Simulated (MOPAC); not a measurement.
Run report: SiH2ClO3, frequency calculation (part 2 of 2)

Continued. System: SiH2ClO3, multiplicity 2. Method: PM6, unrestricted, COSMO solvent dmso (MOPAC 23.2.5). The geometry was optimised with PM6.

Geometry of the input (Å):
```
O  0.0000  0.0000  0.0000
Si 1.6885  0.0000  0.0000
O  2.2155  1.4293  0.0000
O  2.2257  -0.8635  1.1353
Cl 1.8619  -0.8722  -1.7541
H  2.5784  2.2782  0.0299
H  2.5783  -1.3763  1.8162
```

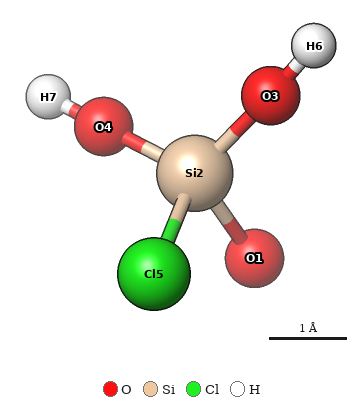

Fig. 1: The structure as given in the input (ball-and-stick view, seen at a tilt; atoms are numbered from 1 in the order of the input).

### Output, continued
```
           1    0.0008    0.0583    0.4934    0.0030   -0.5805    0.0002    0.0051
           2   -0.0292   -0.0056    0.0223   -0.0627   -0.0464   -0.0024    0.0033
           3    0.0124   -0.0145    0.0411    0.0285   -0.0478    0.0019   -0.0012
           4    0.0017    0.1019   -0.1352   -0.0274    0.6656    0.0027   -0.0263
           5   -0.0549   -0.1339    0.1835    0.6050    0.1123   -0.0550   -0.0152
           6    0.0300   -0.2762    0.3807   -0.3014    0.1666    0.0275   -0.0269
           7   -0.1826   -0.1954   -0.1989   -0.1612   -0.1019   -0.0481   -0.0475
           8    0.0709    0.0829   -0.4577   -0.4529   -0.2692   -0.1145   -0.1275
           9    0.0892    0.1632    0.0134   -0.0483    0.0160   -0.0089   -0.0011
          10    0.1792   -0.1935   -0.2047    0.1863   -0.1246    0.0569   -0.0613
          11   -0.0161    0.0673    0.2892   -0.2189    0.1661   -0.0587    0.0675
          12   -0.1151    0.1708   -0.3552    0.3851   -0.2007    0.0952   -0.1001
          13   -0.0003   -0.0346    0.0445    0.0036   -0.0447   -0.0010   -0.0004
          14    0.0448    0.0675   -0.0493    0.0015    0.0084   -0.0005    0.0020
          15   -0.0242    0.1368   -0.1017   -0.0003    0.0232    0.0001    0.0018
          16    0.5330    0.4947    0.0436    0.0962   -0.0155    0.2563    0.2569
          17   -0.2019   -0.1905   -0.1143   -0.1044   -0.0323    0.6436    0.6452
          18   -0.3540   -0.2856   -0.0705    0.1283   -0.0412    0.0240    0.0222
          19   -0.5296    0.4896    0.0487   -0.0850   -0.0177   -0.3006    0.2969
          20    0.1247   -0.0791    0.0203   -0.1711   -0.0148    0.3493   -0.3504
          21    0.3929   -0.3405   -0.1380    0.0096   -0.0495   -0.5216    0.5174

          DESCRIPTION OF VIBRATIONS

 VIBRATION          1    1A"         ATOM PAIR     ENERGY CONTRIBUTION    RADIAL
 FREQUENCY            82.79         Si2 -- O 4         +27.4% (163.7%)      2.8%
 TRANSITION DIPOLE   1.1443         Si2 -- O 3         +27.1% (163.0%)      3.6%
 TRAVEL (Ang.)       0.4355         Si2 -- Cl5         +15.0% (121.4%)      0.0%
 REDUCED MASS        4.2941         O 4 -- H 7         +10.3% (100.3%)      0.2%
 EFFECTIVE MASS     34.9757         O 3 -- H 6         +10.2% ( 99.8%)      0.1%
 FORCE CONSTANT      0.0173         O 1 -- Si2         +10.0% ( 99.1%)      0.2%

 VIBRATION          2    1A'         ATOM PAIR     ENERGY CONTRIBUTION    RADIAL
 FREQUENCY           135.53         O 1 -- Si2         +26.4% (114.6%)      1.2%
 TRANSITION DIPOLE   0.6874         Si2 -- O 3         +20.4% (100.8%)     40.5%
 TRAVEL (Ang.)       0.2436         Si2 -- O 4         +20.2% (100.4%)     25.9%
 REDUCED MASS        8.3874         Si2 -- Cl5         +20.1% ( 99.9%)      0.2%
 EFFECTIVE MASS     26.8785
 FORCE CONSTANT      0.0908

 VIBRATION          3    2A'         ATOM PAIR     ENERGY CONTRIBUTION    RADIAL
 FREQUENCY           254.38         Si2 -- O 3         +31.1% (107.7%)      0.2%
 TRANSITION DIPOLE   0.5515         Si2 -- O 4         +30.9% (107.3%)      0.0%
 TRAVEL (Ang.)       0.2664         Si2 -- Cl5         +22.1% ( 90.7%)      7.2%
 REDUCED MASS        3.7342         O 1 -- Si2         +11.7% ( 65.9%)      3.5%
 EFFECTIVE MASS     25.8265
 FORCE CONSTANT      0.1424

 VIBRATION          4    2A"         ATOM PAIR     ENERGY CONTRIBUTION    RADIAL
 FREQUENCY           274.54         Si2 -- O 3         +21.5% (112.2%)      0.0%
 TRANSITION DIPOLE   0.0629         Si2 -- O 4         +21.4% (112.0%)      0.2%
 TRAVEL (Ang.)       0.2556         O 1 -- Si2         +19.4% (106.7%)      0.1%
 REDUCED MASS        3.7585         Si2 -- Cl5         +14.0% ( 90.4%)      0.0%
 EFFECTIVE MASS     30.8754         O 3 -- H 6         +11.8% ( 83.2%)     82.9%
 FORCE CONSTANT      0.1669         O 4 -- H 7         +11.8% ( 83.1%)     76.8%

 VIBRATION          5    3A'         ATOM PAIR     ENERGY CONTRIBUTION    RADIAL
 FREQUENCY           289.20         Si2 -- O 4         +27.3% ( 85.0%)      0.0%
 TRANSITION DIPOLE   0.4168         Si2 -- O 3         +27.1% ( 84.8%)      0.3%
 TRAVEL (Ang.)       0.2511         Si2 -- Cl5         +15.9% ( 64.9%)      8.1%
 REDUCED MASS        3.6991         O 1 -- Si2         +10.3% ( 52.1%)      0.1%
 EFFECTIVE MASS     20.1116
 FORCE CONSTANT      0.1823

 VIBRATION          6    3A"         ATOM PAIR     ENERGY CONTRIBUTION    RADIAL
 FREQUENCY           447.81         O 3 -- H 6         +36.7% ( 74.7%)      0.8%
 TRANSITION DIPOLE   1.6881         O 4 -- H 7         +36.6% ( 74.6%)      2.9%
 TRAVEL (Ang.)       0.5244         Si2 -- O 3          +9.4% ( 37.9%)     36.1%
 REDUCED MASS        0.5476         Si2 -- O 4          +9.3% ( 37.5%)     41.0%
 EFFECTIVE MASS      5.1206
 FORCE CONSTANT      0.0647

 VIBRATION          7    4A'         ATOM PAIR     ENERGY CONTRIBUTION    RADIAL
 FREQUENCY           498.43         O 4 -- H 7         +45.2% ( 68.5%)      0.3%
 TRANSITION DIPOLE   1.7201         O 3 -- H 6         +45.2% ( 68.4%)      0.1%
 TRAVEL (Ang.)       0.5057         Si2 -- O 4          +3.7% ( 19.5%)      1.2%
 REDUCED MASS        0.5291         Si2 -- O 3          +3.7% ( 19.5%)      2.4%
 EFFECTIVE MASS      2.8442
 FORCE CONSTANT      0.0774

 VIBRATION          8    5A'         ATOM PAIR     ENERGY CONTRIBUTION    RADIAL
 FREQUENCY           531.18         Si2 -- Cl5         +39.6% ( 89.1%)     99.9%
 TRANSITION DIPOLE   2.5325         Si2 -- O 4         +16.1% ( 56.9%)      1.6%
 TRAVEL (Ang.)       0.1209         Si2 -- O 3         +16.1% ( 56.8%)      1.4%
 REDUCED MASS        8.6873         O 1 -- Si2         +14.4% ( 53.8%)      3.4%
 EFFECTIVE MASS     27.5156
 FORCE CONSTANT      1.4442

 VIBRATION          9    4A"         ATOM PAIR     ENERGY CONTRIBUTION    RADIAL
 FREQUENCY           544.18         O 3 -- H 6         +48.4% ( 71.8%)      0.0%
 TRANSITION DIPOLE   0.1974         O 4 -- H 7         +48.4% ( 71.7%)      0.1%
 TRAVEL (Ang.)       0.5097         Si2 -- O 3          +1.2% ( 11.5%)      5.5%
 REDUCED MASS        0.4770         Si2 -- O 4          +1.2% ( 11.5%)      8.4%
 EFFECTIVE MASS      1.8543
 FORCE CONSTANT      0.0832

 VIBRATION         10    6A'         ATOM PAIR     ENERGY CONTRIBUTION    RADIAL
 FREQUENCY           573.84         O 3 -- H 6         +33.9% ( 63.7%)      0.0%
 TRANSITION DIPOLE   2.1807         O 4 -- H 7         +33.8% ( 63.6%)      0.2%
 TRAVEL (Ang.)       0.3942         Si2 -- Cl5         +10.3% ( 35.1%)     96.0%
 REDUCED MASS        0.7563         Si2 -- O 3          +8.1% ( 31.2%)      3.1%
 EFFECTIVE MASS      6.0177
 FORCE CONSTANT      0.1467

 VIBRATION         11    7A'         ATOM PAIR     ENERGY CONTRIBUTION    RADIAL
 FREQUENCY           695.20         Si2 -- O 4         +24.3% ( 63.8%)     71.8%
 TRANSITION DIPOLE   2.8569         Si2 -- O 3         +24.0% ( 63.5%)     70.7%
 TRAVEL (Ang.)       0.1544         O 1 -- Si2         +20.4% ( 58.5%)     73.7%
 REDUCED MASS        4.0704         O 4 -- H 7         +12.0% ( 44.9%)     90.0%
 EFFECTIVE MASS     19.1641         O 3 -- H 6         +11.8% ( 44.5%)     90.7%
 FORCE CONSTANT      1.1590

 VIBRATION         12    5A"         ATOM PAIR     ENERGY CONTRIBUTION    RADIAL
 FREQUENCY           756.23         Si2 -- O 3         +29.6% ( 78.2%)     89.9%
 TRANSITION DIPOLE   5.3545         Si2 -- O 4         +29.5% ( 78.0%)     92.8%
 TRAVEL (Ang.)       0.1082         O 1 -- Si2         +12.2% ( 50.1%)      0.2%
 REDUCED MASS        7.6099         Si2 -- Cl5         +11.8% ( 49.4%)      0.0%
 EFFECTIVE MASS     19.7302
 FORCE CONSTANT      2.5641

 VIBRATION         13    8A'         ATOM PAIR     ENERGY CONTRIBUTION    RADIAL
 FREQUENCY           803.15         O 1 -- Si2         +41.0% ( 87.6%)     95.6%
 TRANSITION DIPOLE   6.9066         Si2 -- O 4         +20.1% ( 61.3%)     44.5%
 TRAVEL (Ang.)       0.0985         Si2 -- O 3         +20.1% ( 61.3%)     51.3%
 REDUCED MASS        8.6515         Si2 -- Cl5         +13.7% ( 50.6%)      2.3%
 EFFECTIVE MASS     21.4636
 FORCE CONSTANT      3.2880

 VIBRATION         14    6A"         ATOM PAIR     ENERGY CONTRIBUTION    RADIAL
 FREQUENCY          2268.91         O 4 -- H 7         +50.1% ( 70.9%)     99.4%
 TRANSITION DIPOLE   2.9474         O 3 -- H 6         +49.6% ( 70.6%)     99.9%
 TRAVEL (Ang.)       0.2495         Si2 -- O 4          +0.1% (  3.7%)     68.1%
 REDUCED MASS        0.4775         Si2 -- O 3          +0.1% (  3.7%)     72.4%
 EFFECTIVE MASS      1.2457
 FORCE CONSTANT      1.4482

 VIBRATION         15    9A'         ATOM PAIR     ENERGY CONTRIBUTION    RADIAL
 FREQUENCY          2285.49         O 3 -- H 6         +50.0% ( 70.5%)     99.9%
 TRANSITION DIPOLE   2.2014         O 4 -- H 7         +49.6% ( 70.2%)     99.5%
 TRAVEL (Ang.)       0.2488         Si2 -- O 3          +0.2% (  4.1%)     92.5%
 REDUCED MASS        0.4768         Si2 -- O 4          +0.2% (  4.1%)     96.3%
 EFFECTIVE MASS      1.2773
 FORCE CONSTANT      1.4674

      SYMMETRY NUMBER FOR POINT-GROUP Cs  =  1

          SYSTEM IS A GROUND STATE

 ClH2O3Si

          MOLECULE IS NOT LINEAR

          THERE ARE 15 GENUINE VIBRATIONS IN THIS SYSTEM
          THIS THERMODYNAMICS CALCULATION IS LIMITED TO
          MOLECULES WHICH HAVE NO INTERNAL ROTATIONS

                    CALCULATED THERMODYNAMIC PROPERTIES
                                          *
   TEMP. (K)   PARTITION FUNCTION   H.O.F.    ENTHALPY  HEAT CAPACITY ENTROPY
                                   KCAL/MOL   CAL/MOLE    CAL/K/MOL  CAL/K/MOL

 298.00  VIB.     0.2718D+02                  2601.5216    17.3009    15.2928
         ROT.     0.1580D+06                   888.2803     2.9808    26.7681
         INT.     0.4294D+07                  3489.8019    20.2817    42.0610
         TRA.     0.1170D+28                  1480.4672     4.9680    40.0946
         TOT.                     -208.474    4970.2691    25.2497    82.1556

 300.00  VIB.     0.2800D+02                  2636.1997    17.3771    15.4088
         ROT.     0.1596D+06                   894.2419     2.9808    26.7881
         INT.     0.4467D+07                  3530.4416    20.3579    42.1969
         TRA.     0.1182D+28                  1490.4032     4.9680    40.1278
         TOT.                     -208.424    5020.8448    25.3259    82.3247

 500.00  VIB.     0.4795D+03                  6668.3474    22.2144    25.6032
         ROT.     0.3434D+06                  1490.4032     2.9808    28.3107
         INT.     0.1646D+09                  8158.7506    25.1952    53.9139
         TRA.     0.2542D+28                  2484.0053     4.9680    42.6657
         TOT.                     -202.802   10642.7559    30.1632    96.5796

 700.00  VIB.     0.5878D+04                 11364.1675    24.5308    33.4815
         ROT.     0.5688D+06                  2086.5645     2.9808    29.3137
         INT.     0.3343D+10                 13450.7319    27.5116    62.7952
         TRA.     0.4212D+28                  3477.6075     4.9680    44.3373
         TOT.                     -196.516   16928.3394    32.4797   107.1325

 900.00  VIB.     0.5211D+05                 16423.6400    25.9629    39.8316
         ROT.     0.8292D+06                  2682.7257     2.9808    30.0628
         INT.     0.4321D+11                 19106.3658    28.9437    69.8944
         TRA.     0.6140D+28                  4471.2096     4.9680    45.5858
         TOT.                     -189.867   23577.5754    33.9118   115.4802

   *: NOTE: HEATS OF FORMATION ARE RELATIVE TO THE
            ELEMENTS IN THEIR STANDARD STATE AT 298K
              (=  Standard Enthalpy of Formation).

            Hvib:  Zero-point energy is not included.
                   frequencies of less than zero cm-1 are not included.
            Hrot = (3/2)RT
            Htra = (3/2)RT + pV = (5/2)RT

            Heat capacity is Cp, not Cv

           FORCE CONSTANT IN CARTESIAN COORDINATES (Millidynes/A)

    ATOM   CHEMICAL       X               Y               Z
   NUMBER   SYMBOL  FORCE CONSTANT  FORCE CONSTANT  FORCE CONSTANT

      1       O        3.381746        0.236620        0.169890
      2      Si        5.350980        4.861657        4.223722
      3       O        0.976214        4.314934        0.666570
      4       O        1.190603        1.841461        2.925653
      5      Cl        0.196214        0.707241        2.447177
      6       H        0.535547        2.586147        0.131862
      7       H        0.677504        0.842487        1.733565

 *                    *
 * JOB ENDED NORMALLY *
 *                    *

 TOTAL JOB TIME:             3.06 SECONDS

 == MOPAC DONE ==
```

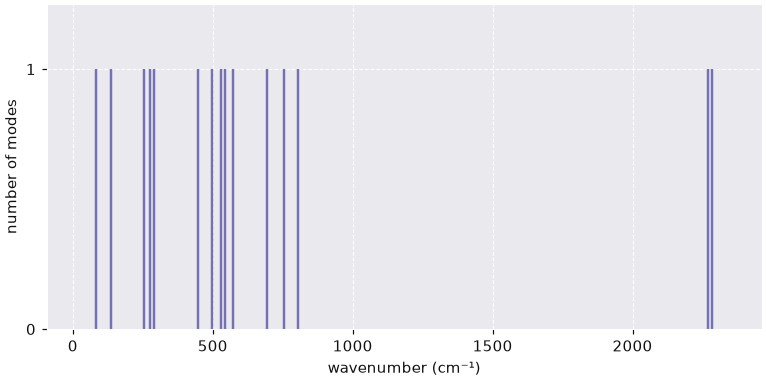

Fig. 2: Harmonic vibrational wavenumbers from the force constants; neighbouring modes closer than 10 cm⁻¹ are counted in one stick. 15 modes from 83 to 2285 cm⁻¹, none imaginary.

### Results in brief

```json
{"quantity": "outcome", "value": "converged"}
{"quantity": "heat of formation", "value": "−208.47 kcal/mol"}
{"quantity": "basis functions", "value": "32"}
{"quantity": "zero-point energy", "value": "0.023786 hartree"}
{"quantity": "wavenumbers, lowest and highest", "value": "83 and 2285 cm⁻¹"}
{"quantity": "wall time", "value": "3.6 s"}
{"quantity": "peak memory", "value": "0.11 GiB"}
```

### Notes

MOPAC's energies along a path are heats of formation.

Hardware used: one thread of AMD EPYC 7R43 (Zen 3). The host was shared with other jobs.
